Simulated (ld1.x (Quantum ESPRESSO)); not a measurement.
**Pseudopotential generation for manganese: PAW, PBEsol**

Task: generate the file, and judge it by its errors in other configurations, its logarithmic derivatives, its ghosts and its cutoff.

The numbers are computed with ld1.x (Quantum ESPRESSO) 7.5 (PBEsol, scalar-relativistic, spin-unpolarised reference atom).

### 1 Starting point

The settings as typed:

| Item | Value |
| --- | --- |
| element | manganese (Mn, Z = 25) |
| type | PAW |
| frozen core | [Ne] |
| valence charge | 15 |
| reference configuration | 3s2 3p6 3d5 4s2 4p0 |
| partial waves | 3s (bound): rcut 1.15, rcutus 1.40 bohr; 4s (bound): rcut 1.15, rcutus 1.40 bohr; 3p (bound): rcut 1.25, rcutus 1.35 bohr; 4p (bound, empty): rcut 1.25, rcutus 1.35 bohr; 3d (bound): rcut 0.95, rcutus 1.05 bohr; 3d channel at 1.9 Ry: rcut 0.95, rcutus 1.05 bohr; 4f channel at -0.05 Ry: rcut 1.00, rcutus 1.40 bohr; 4f channel at 1.35 Ry: rcut 1.00, rcutus 1.40 bohr |
| local potential | all-electron potential smoothed inside 0.95 bohr (lloc = -1) |
| core correction | Bessel-smoothed model core, default radius (core density twice the valence density) |
| augmentation charge | PSQ, inside the norm-conserving radii |

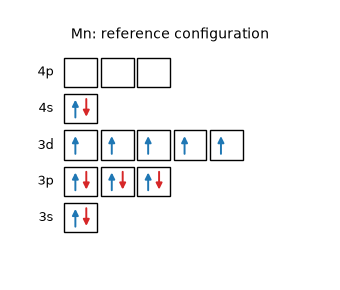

The outer shells as boxes. The arrows follow Hund's rule for the drawing; the calculation itself is spin-unpolarised.

### 2 Generation

Input file Mn.in:

```
 &input
   title='Mn', zed=25., rel=1, dft='PBESOL', iswitch=3,
   config='[Ar] 3d5 4s2 4p0 4f-2',
   nld=4, rlderiv=1.55, eminld=-8.0, emaxld=5.0, deld=0.04
 /
 &inputp
   pseudotype=3, lpaw=.true., tm=.true., lloc=-1, rcloc=0.95,
   nlcc=.true., new_core_ps=.true.,
   which_augfun='PSQ', rmatch_augfun_nc=.true.,
   file_pseudopw='Mn.UPF', file_wfcaegen='ae.wfc', file_wfcncgen='nc.wfc', file_beta='beta', file_chi='chi', file_wfcusgen='us.wfc'
 /
8
3S  1  0   2.00   0.00  1.15  1.40  0.0
4S  2  0   2.00   0.00  1.15  1.40  0.0
3P  2  1   6.00   0.00  1.25  1.35  0.0
4P  3  1   0.00   0.00  1.25  1.35  0.0
3D  3  2   5.00   0.00  0.95  1.05  0.0
3D  3  2   0.00   1.90  0.95  1.05  0.0
4F  4  3  -2.00  -0.05  1.00  1.40  0.0
4F  4  3  -2.00   1.35  1.00  1.40  0.0
 &test
   configts(1)='3s2 3p6 3d5 4s2 4p0'
 /
```

The run is started by

```
$ ld1.x < Mn.in > Mn.out
```

What the program wrote to Mn.out (without the banner and most projector matrices):

```text
     Program LD1 v.7.5
     --------------------------- All-electron run ----------------------------

     Mn
     scalar relativistic calculation

     atomic number is 25.00
     dft =PBESOL   lsd =0 sic =0 latt =0  beta=0.20 tr2=1.0E-14
     Exchange-correlation= PBESOL
                           (   1   4  10   8   0   0   0)
     mesh =1187 r(mesh) = 100.09544 a.u. xmin = -7.00 dx = 0.01250
     1 Ry =  13.60569312 eV, c = 137.03599908

     n l     nl                  e(Ry)          e(Ha)          e(eV)
     1 0     1S 1( 2.00)      -472.0547      -236.0274     -6422.6318
     2 0     2S 1( 2.00)       -54.6174       -27.3087      -743.1073
     2 1     2P 1( 6.00)       -46.2864       -23.1432      -629.7589
     3 0     3S 1( 2.00)        -6.2947        -3.1474       -85.6441
     3 1     3P 1( 6.00)        -4.0044        -2.0022       -54.4824
     3 2     3D 1( 5.00)        -0.4993        -0.2497        -6.7940
     4 0     4S 1( 2.00)        -0.3766        -0.1883        -5.1246
     4 1     4P 1( 0.00)        -0.0990        -0.0495        -1.3473

     final scf error:  8.7E-15 reached in  28 iterations

     Etot =   -2314.330920 Ry,   -1157.165460 Ha,  -31488.076280 eV

     Ekin =    2339.588539 Ry,    1169.794269 Ha,   31831.723693 eV
     Encl =   -5527.166570 Ry,   -2763.583285 Ha,  -75200.932189 eV
     Eh   =     974.781424 Ry,     487.390712 Ha,   13262.576924 eV
     Exc  =    -101.534313 Ry,     -50.767157 Ha,   -1381.444708 eV

     normalization and overlap integrals

     s(1S/1S) =  1.000000  <r> =   0.0609  <r2> =    0.0050  r(max) =   0.0400
     s(2S/2S) =  1.000000  <r> =   0.2797  <r2> =    0.0924  r(max) =   0.2331
     s(2P/2P) =  1.000000  <r> =   0.2473  <r2> =    0.0752  r(max) =   0.1885
     s(3S/3S) =  1.000000  <r> =   0.8522  <r2> =    0.8387  r(max) =   0.7361
     s(3P/3P) =  1.000000  <r> =   0.9048  <r2> =    0.9664  r(max) =   0.7547
     s(3D/3D) =  1.000000  <r> =   1.2237  <r2> =    2.0297  r(max) =   0.7642
     s(4S/4S) =  1.000000  <r> =   3.0808  <r2> =   11.0264  r(max) =   2.5058
     s(4P/4P) =  1.000000  <r> =   4.4782  <r2> =   24.1204  r(max) =   3.3825

     ------------------------ End of All-electron run ------------------------

     --------------------- Generating PAW atomic setup --------------------

      Generating local potential from pseudized AE potential:
      Matching radius rcloc =   0.9500

      Local pseudo, rcloc= 0.957 Estimated cut-off energy=    26.91 Ry

      Computing core charge for nlcc:

       r > 0.42 : true rho core
      Core charge pseudized with two Bessel functions
      Integrated core pseudo-charge :   6.89
      Wfc-us  3S rcutus= 1.393  Estimated cut-off energy=    27.82 Ry
      Wfc-us  4S rcutus= 1.393  Estimated cut-off energy=    56.63 Ry
      Wfc-us  3P rcutus= 1.358  Estimated cut-off energy=    45.01 Ry
      Wfc-us  4P rcutus= 1.358  Estimated cut-off energy=    81.12 Ry
      Wfc-us  3D rcutus= 1.058  Estimated cut-off energy=   101.11 Ry
      Wfc-us  3D rcutus= 1.058  Estimated cut-off energy=   112.76 Ry
      Wfc-us  4F rcutus= 1.393  Estimated cut-off energy=    71.72 Ry
      Wfc-us  4F rcutus= 1.393  Estimated cut-off energy=    72.76 Ry

     Required augmentation: PSQ   radius:    1.400000

     Q pseudized with Bessel functions
     Expected ecutrho=     565.7583 due to l1=  2   l2=  2

     Estimated PAW energy = -283.543089 Ryd

     The PAW screened D coefficients
    11.32950     5.39366     0.00000     0.00000     0.00000     0.00000
     0.00000     0.00000
     5.39366     2.20339     0.00000     0.00000     0.00000     0.00000
     0.00000     0.00000
     0.00000     0.00000     0.42011     0.51370     0.00000     0.00000
     0.00000     0.00000
     0.00000     0.00000     0.51370     0.12072     0.00000     0.00000
     0.00000     0.00000
     0.00000     0.00000     0.00000     0.00000    -1.22230    -0.87319
     0.00000     0.00000
     0.00000     0.00000     0.00000     0.00000    -0.87319    -0.58974
     0.00000     0.00000
     0.00000     0.00000     0.00000     0.00000     0.00000     0.00000
    -0.01172    -0.01535
     0.00000     0.00000     0.00000     0.00000     0.00000     0.00000
    -0.01535    -0.01792

     The PAW descreened D coefficients (US)
     3.78986     0.44811     0.00000     0.00000     0.00000     0.00000
     0.00000     0.00000
     0.44811    -0.53429     0.00000     0.00000     0.00000     0.00000
     0.00000     0.00000
     0.00000     0.00000     4.23937     0.25738     0.00000     0.00000
     0.00000     0.00000
     0.00000     0.00000     0.25738    -0.25951     0.00000     0.00000
     0.00000     0.00000
     0.00000     0.00000     0.00000     0.00000     2.32414     2.11682
     0.00000     0.00000
     0.00000     0.00000     0.00000     0.00000     2.11682     2.39230
     0.00000     0.00000
     0.00000     0.00000     0.00000     0.00000     0.00000     0.00000
    -0.02999    -0.02692
     0.00000     0.00000     0.00000     0.00000     0.00000     0.00000
    -0.02692    -0.02147

     ------------------- End of pseudopotential generation -------------------

     [... the all-electron block is printed once more ...]


     Computing logarithmic derivative in   1.54867
     Computing logarithmic derivative in   1.54867
     Computing the partial wave expansion
     R is outside the sphere for l=    0 j= 0.00
     R is outside the sphere for l=    0 j= 0.00
     R is outside the sphere for l=    1 j= 0.00
     R is outside the sphere for l=    1 j= 0.00
     R is outside the sphere for l=    2 j= 0.00
     R is outside the sphere for l=    2 j= 0.00
     R is outside the sphere for l=    3 j= 0.00
     R is outside the sphere for l=    3 j= 0.00

     ---------------------- Testing the pseudopotential ----------------------

     Mn
     scalar relativistic calculation

     atomic number is 25.00   valence charge is 15.00
     dft = SLA  PW   PSX  PSC   lsd =0 sic =0 latt =0  beta=0.20 tr2=1.0E-14
     mesh =1187 r(mesh) = 100.09544 xmin = -7.00 dx = 0.01250

     n l     nl             e AE (Ry)        e PS (Ry)    De AE-PS (Ry)
     1 0     3S   1( 2.00)       -6.29472       -6.29469       -0.00004
     2 1     3P   1( 6.00)       -4.00438       -4.00435       -0.00003
     3 2     3D   1( 5.00)       -0.49935       -0.49932       -0.00002
     2 0     4S   1( 2.00)       -0.37665       -0.37664       -0.00001
     3 1     4P   1( 0.00)       -0.09902       -0.09902       -0.00000

     eps = 2.9E-16  iter =  6

     Etot =   -2314.330920 Ry,   -1157.165460 Ha,  -31488.076280 eV
     Etotps =  -283.543080 Ry,    -141.771540 Ha,   -3857.800129 eV

     Ekin =     237.831611 Ry,     118.915806 Ha,    3235.863916 eV
     Encl =    -594.925074 Ry,    -297.462537 Ha,   -8094.367992 eV
     Ehrt =     175.084804 Ry,      87.542402 Ha,    2382.150115 eV
     Ecxc =    -101.534421 Ry,     -50.767210 Ha,   -1381.446168 eV
     (Ecc =     -32.079154 Ry,     -16.039577 Ha,    -436.459131 eV)

     ---------------------- End of pseudopotential test ----------------------
```

It took 2.1 s on 1 thread of Neoverse-V1, shared host. This counts the later configuration tests of the new file too.

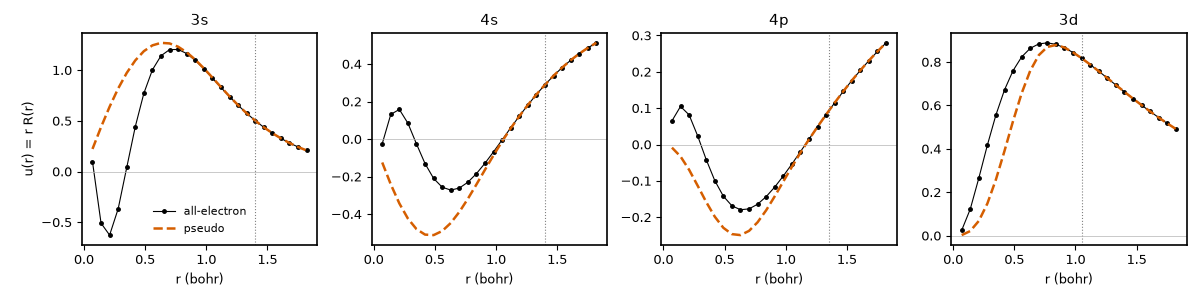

Bound waves of the atom and their pseudo partners (3s, 4s, 4p, 3d), with the matching radii dotted. The curves join 26 sampled radii, too few to resolve the innermost nodes.

### 3 Testing the new file in other configurations

Input file Mn.test.in:

```
 &input
   title='Mn', zed=25., rel=1, dft='PBESOL', iswitch=2,
   config='[Ar] 3d5 4s2 4p0 4f-2'
 /
 &test
   file_pseudo='Mn.UPF', nconf=8,
   configts(1)='3s2 3p6 3d5 4s2 4p0',
   configts(2)='3s2 3p6 3d5 4s1 4p0',
   configts(3)='3s2 3p6 3d5 4s0 4p0',
   configts(4)='3s2 3p6 3d4 4s0 4p0',
   configts(5)='3s2 3p6 3d3 4s0 4p0',
   configts(6)='3s2 3p6 3d5 4s1.5 4p0',
   configts(7)='3s2 3p6 3d5 4s1 4p1',
   configts(8)='3s2 3p6 3d4 4s2 4p1'
 /
```

The run is started by

```
$ ld1.x < Mn.test.in > Mn.test.out
```

Mn.test.out, the pseudopotential blocks:

```text
     ---------------------- Testing the pseudopotential ----------------------

     Mn
     scalar relativistic calculation

     atomic number is 25.00   valence charge is 15.00
     dft =SLA  PW   PSX  PSC   lsd =0 sic =0 latt =0  beta=0.20 tr2=1.0E-14
     mesh =1187 r(mesh) = 100.09544 xmin = -7.00 dx = 0.01250

     n l     nl             e AE (Ry)        e PS (Ry)    De AE-PS (Ry)
     1 0     3S   1( 2.00)       -6.29472       -6.29469       -0.00004
     2 1     3P   1( 6.00)       -4.00438       -4.00435       -0.00003
     3 2     3D   1( 5.00)       -0.49935       -0.49932       -0.00002
     2 0     4S   1( 2.00)       -0.37665       -0.37664       -0.00001
     3 1     4P   1( 0.00)       -0.09902       -0.09902       -0.00000

     eps = 2.8E-16  iter =  6

     Etot =   -2314.330920 Ry,   -1157.165460 Ha,  -31488.076280 eV
     Etotps =  -283.543080 Ry,    -141.771540 Ha,   -3857.800129 eV

     Ekin =     237.831611 Ry,     118.915806 Ha,    3235.863915 eV
     Encl =    -594.925074 Ry,    -297.462537 Ha,   -8094.367991 eV
     Ehrt =     175.084804 Ry,      87.542402 Ha,    2382.150115 eV
     Ecxc =    -101.534421 Ry,     -50.767210 Ha,   -1381.446168 eV
     (Ecc =     -32.079154 Ry,     -16.039577 Ha,    -436.459131 eV)

     ---------------------- End of pseudopotential test ----------------------

     ---------------------- Testing the pseudopotential ----------------------

     Mn
     [...]
     n l     nl             e AE (Ry)        e PS (Ry)    De AE-PS (Ry)
     1 0     3S   1( 2.00)       -6.89962       -6.89969        0.00007
     2 1     3P   1( 6.00)       -4.61021       -4.61029        0.00007
     3 2     3D   1( 5.00)       -1.09763       -1.09764        0.00002
     2 0     4S   1( 1.00)       -0.87298       -0.87297       -0.00001
     3 1     4P   1( 0.00)       -0.52585       -0.52585       -0.00001

     eps = 3.7E-15  iter = 16

     Etot =   -2313.711153 Ry,   -1156.855577 Ha,  -31479.643927 eV
     Etotps =  -282.923264 Ry,    -141.461632 Ha,   -3849.367103 eV
     dEtot_ae =       0.619766 Ry
     dEtot_ps =       0.619816 Ry,   Delta E=      -0.000049 Ry

     [...]
     ---------------------- End of pseudopotential test ----------------------

     ---------------------- Testing the pseudopotential ----------------------

     Mn
     [...]
     n l     nl             e AE (Ry)        e PS (Ry)    De AE-PS (Ry)
     1 0     3S   1( 2.00)       -7.60106       -7.60129        0.00023
     2 1     3P   1( 6.00)       -5.31193       -5.31216        0.00024
     3 2     3D   1( 5.00)       -1.78459       -1.78467        0.00008
     2 0     4S   1( 0.00)       -1.41309       -1.41308       -0.00001
     3 1     4P   1( 0.00)       -1.00490       -1.00491        0.00001

     eps = 6.3E-15  iter =  9

     Etot =   -2312.571083 Ry,   -1156.285542 Ha,  -31464.132484 eV
     Etotps =  -281.783103 Ry,    -140.891551 Ha,   -3833.854426 eV
     dEtot_ae =       1.759837 Ry
     dEtot_ps =       1.759977 Ry,   Delta E=      -0.000140 Ry

     [...]
     ---------------------- End of pseudopotential test ----------------------

     ---------------------- Testing the pseudopotential ----------------------

     Mn
     [...]
     n l     nl             e AE (Ry)        e PS (Ry)    De AE-PS (Ry)
     1 0     3S   1( 2.00)       -8.93365       -8.93285       -0.00080
     2 1     3P   1( 6.00)       -6.62501       -6.62427       -0.00074
     3 2     3D   1( 4.00)       -3.02539       -3.02471       -0.00068
     2 0     4S   1( 0.00)       -2.19616       -2.19612       -0.00004
     3 1     4P   1( 0.00)       -1.70098       -1.70098        0.00000

     eps = 1.7E-15  iter = 13

     Etot =   -2310.183860 Ry,   -1155.091930 Ha,  -31431.652658 eV
     Etotps =  -279.396043 Ry,    -139.698021 Ha,   -3801.376816 eV
     dEtot_ae =       4.147060 Ry
     dEtot_ps =       4.147037 Ry,   Delta E=       0.000023 Ry

     [...]
     ---------------------- End of pseudopotential test ----------------------

     ---------------------- Testing the pseudopotential ----------------------

     Mn
     [...]
     n l     nl             e AE (Ry)        e PS (Ry)    De AE-PS (Ry)
     1 0     3S   1( 2.00)      -10.45346      -10.45022       -0.00325
     2 1     3P   1( 6.00)       -8.12105       -8.11796       -0.00310
     3 2     3D   1( 3.00)       -4.46030       -4.45706       -0.00323
     2 0     4S   1( 0.00)       -3.08143       -3.08093       -0.00050
     3 1     4P   1( 0.00)       -2.50771       -2.50733       -0.00038

     eps = 3.1E-16  iter = 12

     Etot =   -2306.455933 Ry,   -1153.227966 Ha,  -31380.931622 eV
     Etotps =  -275.669784 Ry,    -137.834892 Ha,   -3750.678490 eV
     dEtot_ae =       7.874987 Ry
     dEtot_ps =       7.873295 Ry,   Delta E=       0.001692 Ry

     [...]
     ---------------------- End of pseudopotential test ----------------------

     ---------------------- Testing the pseudopotential ----------------------

     Mn
     [...]
     n l     nl             e AE (Ry)        e PS (Ry)    De AE-PS (Ry)
     1 0     3S   1( 2.00)       -6.58356       -6.58356        0.00001
     2 1     3P   1( 6.00)       -4.29372       -4.29373        0.00002
     3 2     3D   1( 5.00)       -0.78570       -0.78570       -0.00001
     2 0     4S   1( 1.50)       -0.61733       -0.61732       -0.00001
     3 1     4P   1( 0.00)       -0.30280       -0.30279       -0.00001

     eps = 2.5E-15  iter = 15

     Etot =   -2314.083187 Ry,   -1157.041593 Ha,  -31484.705701 eV
     Etotps =  -283.295328 Ry,    -141.647664 Ha,   -3854.429302 eV
     dEtot_ae =       0.247733 Ry
     dEtot_ps =       0.247751 Ry,   Delta E=      -0.000018 Ry

     [...]
     ---------------------- End of pseudopotential test ----------------------

     ---------------------- Testing the pseudopotential ----------------------

     Mn
     [...]
     n l     nl             e AE (Ry)        e PS (Ry)    De AE-PS (Ry)
     1 0     3S   1( 2.00)       -6.41386       -6.41390        0.00004
     2 1     3P   1( 6.00)       -4.12378       -4.12381        0.00004
     3 2     3D   1( 5.00)       -0.61356       -0.61356        0.00000
     2 0     4S   1( 1.00)       -0.44865       -0.44864       -0.00001
     3 1     4P   1( 1.00)       -0.15564       -0.15564       -0.00000

     eps = 2.3E-15  iter = 11

     Etot =   -2314.045442 Ry,   -1157.022721 Ha,  -31484.192156 eV
     Etotps =  -283.257584 Ry,    -141.628792 Ha,   -3853.915764 eV
     dEtot_ae =       0.285478 Ry
     dEtot_ps =       0.285496 Ry,   Delta E=      -0.000018 Ry

     [...]
     ---------------------- End of pseudopotential test ----------------------

     ---------------------- Testing the pseudopotential ----------------------

     Mn
     [...]
     n l     nl             e AE (Ry)        e PS (Ry)    De AE-PS (Ry)
     1 0     3S   1( 2.00)       -6.82818       -6.82741       -0.00076
     2 1     3P   1( 6.00)       -4.52257       -4.52182       -0.00075
     3 2     3D   1( 4.00)       -0.95585       -0.95534       -0.00051
     2 0     4S   1( 2.00)       -0.52892       -0.52893        0.00001
     3 1     4P   1( 1.00)       -0.19238       -0.19237       -0.00001

     eps = 4.4E-15  iter = 18

     Etot =   -2313.755543 Ry,   -1156.877772 Ha,  -31480.247880 eV
     Etotps =  -282.967965 Ry,    -141.483982 Ha,   -3849.975292 eV
     dEtot_ae =       0.575377 Ry
     dEtot_ps =       0.575115 Ry,   Delta E=       0.000262 Ry

     [...]
     ---------------------- End of pseudopotential test ----------------------
```

Energies count from the reference configuration 3s2 3p6 3d5 4s2 4p0; the error is all-electron less pseudo.

```tsv
valence configuration	charge	ΔE all-electron (eV)	error AE − PS (meV)
3s2 3p6 3d5 4s1 4p0	+1	8.432	-0.7
3s2 3p6 3d5 4s0 4p0	+2	23.944	-1.9
3s2 3p6 3d4 4s0 4p0	+3	56.424	+0.3
3s2 3p6 3d3 4s0 4p0	+4	107.145	+23
3s2 3p6 3d5 4s1.5 4p0	+0.5	3.371	-0.2
3s2 3p6 3d5 4s1 4p1	0	3.884	-0.2
3s2 3p6 3d4 4s2 4p1	0	7.828	+3.6
```

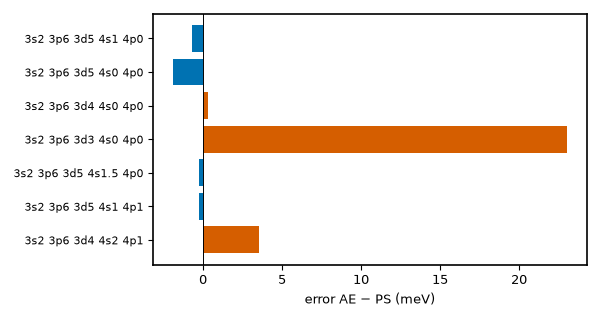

Error of the potential in each test configuration.

### 4 Logarithmic derivatives

Taken from the files of the generation run. The phase is arctan(r·u′/u) with u = r·R, unwrapped, with energies in Ry. A pole is an energy at which the radial function vanishes at the test radius. The pseudo phase is shifted by a multiple of π to meet the all-electron one at the reference energy. Levels narrower than the energy grid can be missing from the poles. Left out: p, f, where the overlap operator is not positive , so their phases aren't trusted. The last column is the largest difference on the grid between −1 and +1 Ry.

| channel | radius (bohr) | reference (Ry) | poles AE | poles PS | window around the reference with phases within 0.05 rad (Ry) | largest difference near zero (rad) |
| --- | --- | --- | --- | --- | --- | --- |
| s | 1.55 | -0.38 | -5.62 | -5.62 | the whole range | 0.000 |
| d | 1.55 | -0.50 | 0.84 | 0.84 | the whole range | 0.000 |

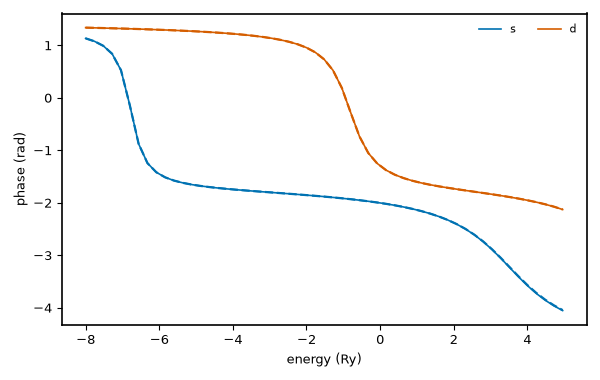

Phases by channel: all-electron solid, pseudo dashed.

### 5 Cutoff and ghost test in a Bessel basis

This step uses the generator's waves and projectors in a separate script. Basis: spherical Bessel functions vanishing at 20 bohr, q² up to the cutoff; potential fixed at the reference.

No cutoffs are read. The overlap operator is not positive in p, f (lowest eigenvalue -14.817), so the test is not defined there. The ghost test is not conclusive.

### 6 Results

| quantity | value |
| --- | --- |
| cutoffs | not determined |
| bound ghosts | not determined |
| largest test error (AE − PS) | +23 meV, for 3s2 3p6 3d3 4s0 4p0 |
| largest phase difference near zero energy, channels read | 0.000 rad |
| lowest eigenvalue of the overlap (Bessel basis) | -14.817 (f) |
| density cutoff estimated by the generator | 566 Ry |

The overlap operator is not positive definite in p, f, so a plane-wave run would break down once the basis is large enough. The worst unpolarised test, 3s2 3p6 3d3 4s0 4p0, is off by 23 meV on 107.1 eV; by total energies transferability rates as good. No cutoffs are read. Ghosts could not be judged. Near zero energy the phases of the channels with partial waves that could be evaluated agree within 0.001 rad.
